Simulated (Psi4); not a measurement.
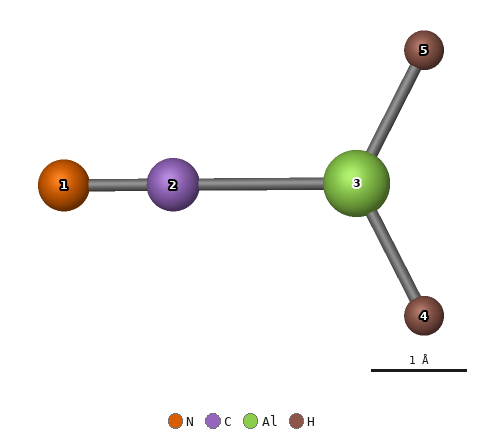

The input geometry (ball-and-stick view, seen on its broad side; atoms are numbered from 1 in the order of the input). Sticks mark near contacts. Bond lengths as drawn: Al–C 1.94 Å, Al–H 1.57 Å and C–N 1.15 Å.

## CH₂AlN: excited-state calculation (part 1 of 2)

- system: CH₂AlN, SMILES N#[C][AlH2]
- method: EOM-CCSD/def2-SVPD, RHF, sfX2C (Psi4 1.11)

The geometry comes from this level: PBE0-D4/def2-TZVP.

Input (calc.py):
```python
import psi4

psi4.set_memory('1600 MB')
psi4.set_num_threads(1)
psi4.set_output_file('output.dat', False)

mol = psi4.geometry("""
0 1
N      1.382300    -1.346000     1.394200
C      0.714200    -0.698000     0.711800
Al    -0.407200     0.390000    -0.434600
H     -1.629700    -0.322900    -1.120200
H     -0.009700     1.903200    -0.592600
symmetry c1
""")

options = {'basis': 'def2-SVPD', 'reference': 'rhf', 'scf_type': 'pk', 'freeze_core': True, 'roots_per_irrep': [2], 'basis_guess': '3-21G', 'cachelevel': 1, 'relativistic': 'x2c'}
psi4.set_options(options)

e_tot = psi4.energy("eom-ccsd")
print('E =', round(e_tot, 9))
```

Hardware: 1 thread of Intel Xeon (Emerald Rapids), 16 GiB of memory available, shared host.

Launch command:
```bash
python calc.py
```

What the program printed:
```
Psi4 1.11 release

Relativistic analytic gradients are not implemented yet, re-routing to finite differences.

  //>>>>>>>>>>>>>>>>>>>>>>>>>>>>>>>>>>>//
  //       Guess SCF, 3-21G Basis      //
  //<<<<<<<<<<<<<<<<<<<<<<<<<<<<<<<<<<<//

   => Loading Basis Set <=

    Name: 3-21G
    Role: ORBITAL
    Keyword: BASIS

         ---------------------------------------------------------
                           SCF Castup computation
         ---------------------------------------------------------
                                   SCF
                              RHF Reference
                        1 Threads,   1525 MiB Core
         ---------------------------------------------------------

  ==> Geometry <==

    Molecular point group: c1
    Full point group: C1

    Geometry (in Angstrom), charge = 0, multiplicity = 1:

       Center              X                  Y                   Z               Mass
    ------------   -----------------  -----------------  -----------------  -----------------
         N            1.104342448041    -1.071298190028     1.128522969997    14.003074004430
         C            0.436242448041    -0.423298190028     0.446122969997    12.000000000000
         AL          -0.685157551959     0.664701809972    -0.700277030003    26.981538530000
         H           -1.907657551959    -0.048198190028    -1.385877030003     1.007825032230
         H           -0.287657551959     2.177901809972    -0.858277030003     1.007825032230

  Running in c1 symmetry.

  Rotational constants: A =      4.25710  B =      0.16386  C =      0.15779 [cm^-1]
  Rotational constants: A = 127624.57772  B =   4912.52526  C =   4730.44117 [MHz]
  Nuclear repulsion =   69.014155576228063

  Charge       = 0
  Multiplicity = 1
  Electrons    = 28
  Nalpha       = 14
  Nbeta        = 14

  ==> Algorithm <==

  SCF Algorithm Type is PK.
  DIIS enabled.
  MOM disabled.
  Fractional occupation disabled.
  Guess Type is SAD.
  Energy threshold   = 1.00e-08
  Density threshold  = 1.00e-08
  Integral threshold = 1.00e-12

  ==> Primary Basis <==

  Basis Set: 3-21G
    Blend: 3-21G
    Number of shells: 21
    Number of basis functions: 35
    Number of Cartesian functions: 35
    Spherical Harmonics?: false
    Max angular momentum: 1

   => Loading Basis Set <=

    Name: (3-21G AUX)
    Role: DECON
    Keyword: BASIS_RELATIVISTIC

  ==> Integral Setup <==

  Using in-core PK algorithm.
   Calculation information:
      Number of atoms:                   5
      Number of AO shells:              21
      Number of primitives:             39
      Number of atomic orbitals:        35
      Number of basis functions:        35

      Integral cutoff                 1.00e-12
      Number of threads:                 1

  Performing in-core PK
  Using 397530 doubles for integral storage.
  We computed 23583 shell quartets total.
  Whereas there are 26796 unique shell quartets.

  ==> DiskJK: Disk-Based J/K Matrices <==

    J tasked:                  Yes
    K tasked:                  Yes
    wK tasked:                  No
    Memory [MiB]:             1144
    Schwarz Cutoff:          1E-12

 OEINTS: Using relativistic (X2C) overlap, kinetic, and potential integrals.
         ------------------------------------------------------------
         Spin-Free X2C Integrals at the One-Electron Level (SFX2C-1e)
         ------------------------------------------------------------

  ==> X2C Options <==

    Computational Basis: 3-21G
    X2C Basis: (3-21G AUX)
    The X2C Hamiltonian will be computed in the X2C Basis

    Comparing only 35 out of 63 elements of H_Dirac

    The 1-norm of |H_X2C - H_Dirac| is: 42.990360870097

    WARNING: The X2C and Dirac Hamiltonians have substatially different eigenvalues!
             This is probably caused by the recontraction of the basis set.

  Minimum eigenvalue in the overlap matrix is 1.1535976751E-02.
  Reciprocal condition number of the overlap matrix is 3.3855683519E-03.
    Using symmetric orthogonalization.

  ==> Pre-Iterations <==

  SCF Guess: Superposition of Atomic Densities via on-the-fly atomic UHF (no occupation information).

   -------------------------
    Irrep   Nso     Nmo
   -------------------------
     A         35      35
   -------------------------
    Total      35      35
   -------------------------

  ==> Iterations <==

                        Total Energy        Delta E     RMS |[F,P]|

   @RHF iter SAD:  -332.69197147679245   -3.32692e+02   0.00000e+00
   @RHF iter   1:  -333.91957828904890   -1.22761e+00   6.08649e-03 ADIIS/DIIS
   @RHF iter   2:  -333.93292522120856   -1.33469e-02   5.46000e-03 ADIIS/DIIS
   @RHF iter   3:  -333.94729226161985   -1.43670e-02   5.73085e-04 ADIIS/DIIS
   @RHF iter   4:  -333.94767109666259   -3.78835e-04   2.34841e-04 ADIIS/DIIS
   @RHF iter   5:  -333.94771497696161   -4.38803e-05   5.03650e-05 DIIS
   @RHF iter   6:  -333.94771925206584   -4.27510e-06   1.42013e-05 DIIS
   @RHF iter   7:  -333.94771983366206   -5.81596e-07   6.49092e-06 DIIS
   @RHF iter   8:  -333.94772004938289   -2.15721e-07   1.57539e-06 DIIS
   @RHF iter   9:  -333.94772005859005   -9.20716e-09   1.85044e-07 DIIS
   @RHF iter  10:  -333.94772005865138   -6.13340e-11   1.94251e-08 DIIS
   @RHF iter  11:  -333.94772005865178   -3.97904e-13   2.60688e-09 DIIS
  Energy and wave function converged.

  ==> Post-Iterations <==

    Orbital Energies [Eh]
    ---------------------

    Doubly Occupied:

       1A    -58.241187     2A    -15.519212     3A    -11.194543
       4A     -4.937152     5A     -3.223194     6A     -3.221907
       7A     -3.221569     8A     -1.236036     9A     -0.690562
      10A     -0.564392    11A     -0.502972    12A     -0.486966
      13A     -0.473256    14A     -0.447451

    Virtual:

      15A      0.011270    16A      0.144257    17A      0.153084
      18A      0.164879    19A      0.235515    20A      0.256753
      21A      0.268026    22A      0.356087    23A      0.403400
      24A      0.435174    25A      0.794723    26A      1.010728
      27A      1.070289    28A      1.190650    29A      1.324018
      30A      1.391217    31A      1.481173    32A      1.481587
      33A      1.493824    34A      1.642826    35A      3.028683

    Final Occupation by Irrep:
              A
    DOCC [    14 ]
    NA   [    14 ]
    NB   [    14 ]

  @RHF Final Energy:  -333.94772005865178

   => Energetics <=

    Nuclear Repulsion Energy =             69.0141555762280632
    One-Electron Energy =                -598.0029557991655338
    Two-Electron Energy =                 195.0410801642857166
    Total Energy =                       -333.9477200586517256

Computation Completed

  //>>>>>>>>>>>>>>>>>>>>>>>>>>>>>>>>>>>//
  //                SCF                //
  //<<<<<<<<<<<<<<<<<<<<<<<<<<<<<<<<<<<//

   => Loading Basis Set <=

    Name: DEF2-SVPD
    Role: ORBITAL
    Keyword: BASIS

         ---------------------------------------------------------
                                   SCF
                              RHF Reference
                        1 Threads,   1525 MiB Core
         ---------------------------------------------------------

  ==> Geometry <==

    Molecular point group: c1
    Full point group: C1

    Geometry (in Angstrom), charge = 0, multiplicity = 1:

       Center              X                  Y                   Z               Mass
    ------------   -----------------  -----------------  -----------------  -----------------
         N            1.104342448041    -1.071298190028     1.128522969997    14.003074004430
         C            0.436242448041    -0.423298190028     0.446122969997    12.000000000000
         AL          -0.685157551959     0.664701809972    -0.700277030003    26.981538530000
         H           -1.907657551959    -0.048198190028    -1.385877030003     1.007825032230
         H           -0.287657551959     2.177901809972    -0.858277030003     1.007825032230

  Running in c1 symmetry.

  Rotational constants: A =      4.25710  B =      0.16386  C =      0.15779 [cm^-1]
  Rotational constants: A = 127624.57772  B =   4912.52526  C =   4730.44117 [MHz]
  Nuclear repulsion =   69.014155576228063

  Charge       = 0
  Multiplicity = 1
  Electrons    = 28
  Nalpha       = 14
  Nbeta        = 14

  ==> Algorithm <==

  SCF Algorithm Type is PK.
  DIIS enabled.
  MOM disabled.
  Fractional occupation disabled.
  Guess Type is SAD.
  Energy threshold   = 1.00e-08
  Density threshold  = 1.00e-08
  Integral threshold = 1.00e-12

  ==> Primary Basis <==

  Basis Set: DEF2-SVPD
    Blend: DEF2-SVPD
    Number of shells: 34
    Number of basis functions: 80
    Number of Cartesian functions: 86
    Spherical Harmonics?: true
    Max angular momentum: 2

   => Loading Basis Set <=

    Name: (DEF2-SVPD AUX)
    Role: DECON
    Keyword: BASIS_RELATIVISTIC

  Computing basis projection from 3-21G to DEF2-SVPD

  ==> Integral Setup <==

  Using in-core PK algorithm.
   Calculation information:
      Number of atoms:                   5
      Number of AO shells:              34
      Number of primitives:             60
      Number of atomic orbitals:        86
      Number of basis functions:        80

      Integral cutoff                 1.00e-12
      Number of threads:                 1

  Performing in-core PK
  Using 10500840 doubles for integral storage.
  We computed 170841 shell quartets total.
  Whereas there are 177310 unique shell quartets.

  ==> DiskJK: Disk-Based J/K Matrices <==

    J tasked:                  Yes
    K tasked:                  Yes
    wK tasked:                  No
    Memory [MiB]:             1144
    Schwarz Cutoff:          1E-12

 OEINTS: Using relativistic (X2C) overlap, kinetic, and potential integrals.
         ------------------------------------------------------------
         Spin-Free X2C Integrals at the One-Electron Level (SFX2C-1e)
         ------------------------------------------------------------

  ==> X2C Options <==

    Computational Basis: DEF2-SVPD
    X2C Basis: (DEF2-SVPD AUX)
    The X2C Hamiltonian will be computed in the X2C Basis

    Comparing only 80 out of 122 elements of H_Dirac

    The 1-norm of |H_X2C - H_Dirac| is: 55.611392907064

    WARNING: The X2C and Dirac Hamiltonians have substatially different eigenvalues!
             This is probably caused by the recontraction of the basis set.

  Minimum eigenvalue in the overlap matrix is 3.6097322006E-04.
  Reciprocal condition number of the overlap matrix is 5.7917275270E-05.
    Using symmetric orthogonalization.

  ==> Pre-Iterations <==

  SCF Guess: Orbitals guess was supplied from a previous computation.

   -------------------------
    Irrep   Nso     Nmo
   -------------------------
     A         80      80
   -------------------------
    Total      80      80
   -------------------------

  ==> Iterations <==

                        Total Energy        Delta E     RMS |[F,P]|

   @RHF iter   0:  -335.57419497944886   -3.35574e+02   9.23333e-03
   @RHF iter   1:  -335.68125260696178   -1.07058e-01   8.62344e-04 ADIIS/DIIS
   @RHF iter   2:  -335.68477014938992   -3.51754e-03   2.66107e-04 ADIIS/DIIS
   @RHF iter   3:  -335.68506054935153   -2.90400e-04   1.44108e-04 ADIIS/DIIS
   @RHF iter   4:  -335.68512681457190   -6.62652e-05   4.59676e-05 DIIS
   @RHF iter   5:  -335.68513580662875   -8.99206e-06   1.14537e-05 DIIS
   @RHF iter   6:  -335.68513652141854   -7.14790e-07   2.13250e-06 DIIS
   @RHF iter   7:  -335.68513655527710   -3.38586e-08   5.16656e-07 DIIS
   @RHF iter   8:  -335.68513655901387   -3.73677e-09   2.26487e-07 DIIS
   @RHF iter   9:  -335.68513656031791   -1.30404e-09   8.58043e-08 DIIS
   @RHF iter  10:  -335.68513656049817   -1.80250e-10   8.90627e-09 DIIS
  Energy and wave function converged.

  ==> Post-Iterations <==

    Orbital Energies [Eh]
    ---------------------

    Doubly Occupied:

       1A    -58.644713     2A    -15.594562     3A    -11.254868
       4A     -4.959081     5A     -3.260087     6A     -3.257119
       7A     -3.255995     8A     -1.206434     9A     -0.694521
      10A     -0.570868    11A     -0.514667    12A     -0.491099
      13A     -0.479689    14A     -0.455522

    Virtual:

      15A      0.011183    16A      0.051574    17A      0.091862
      18A      0.102839    19A      0.115740    20A      0.127717
      21A      0.138291    22A      0.179049    23A      0.184795
      24A      0.211392    25A      0.218355    26A      0.234411
      27A      0.249432    28A      0.270289    29A      0.328133
      30A      0.345092    31A      0.347004    32A      0.353984
      33A      0.361414    34A      0.362182    35A      0.387903
      36A      0.422417    37A      0.434991    38A      0.474002
      39A      0.490971    40A      0.501421    41A      0.536906
      42A      0.611626    43A      0.612190    44A      0.642671
      45A      0.659999    46A      0.686323    47A      0.756239
      48A      0.761866    49A      0.797894    50A      0.806811
      51A      0.862341    52A      0.862671    53A      0.885616
      54A      0.932200    55A      0.940537    56A      1.044581
      57A      1.146739    58A      1.184673    59A      1.226690
      60A      1.359323    61A      1.441427    62A      1.487405
      63A      1.538847    64A      1.773177    65A      1.939184
      66A      1.976556    67A      1.986291    68A      2.027762
      69A      2.072375    70A      2.074537    71A      2.100311
      72A      2.109467    73A      2.331457    74A      2.452658
      75A      2.773700    76A      2.779818    77A      3.066075
      78A      3.257098    79A      3.274071    80A      3.876190

    Final Occupation by Irrep:
              A
    DOCC [    14 ]
    NA   [    14 ]
    NB   [    14 ]

  @RHF Final Energy:  -335.68513656049817

   => Energetics <=

    Nuclear Repulsion Energy =             69.0141555762280632
    One-Electron Energy =                -600.1201328814488534
    Two-Electron Energy =                 195.4208407447225966
    Total Energy =                       -335.6851365604982220

Computation Completed

Properties will be evaluated at   0.000000,   0.000000,   0.000000 [a0]

Properties computed using the SCF density matrix

 Multipole Moments:

 ------------------------------------------------------------------------------------
     Multipole            Electronic (a.u.)      Nuclear  (a.u.)        Total (a.u.)
 ------------------------------------------------------------------------------------

 L = 1.  Multiply by 2.5417464519 to convert [e a0] to [Debye]
 Dipole X            :          0.6032894           -1.4258200           -0.8225306
 Dipole Y            :         -0.5851577            1.3831863            0.7980287
 Dipole Z            :          0.6172782           -1.4576532           -0.8403750
 Magnitude           :                                                    1.4211392

 ------------------------------------------------------------------------------------

	total time  =          1 seconds =       0.02 minutes
   => Loading Basis Set <=
```

Cost: the Psi4 run behind this (5 atoms in its input) took 22 s of wall time on one thread of Intel Xeon Platinum 8559C (Emerald Rapids). The machine was shared, so the time is rough.
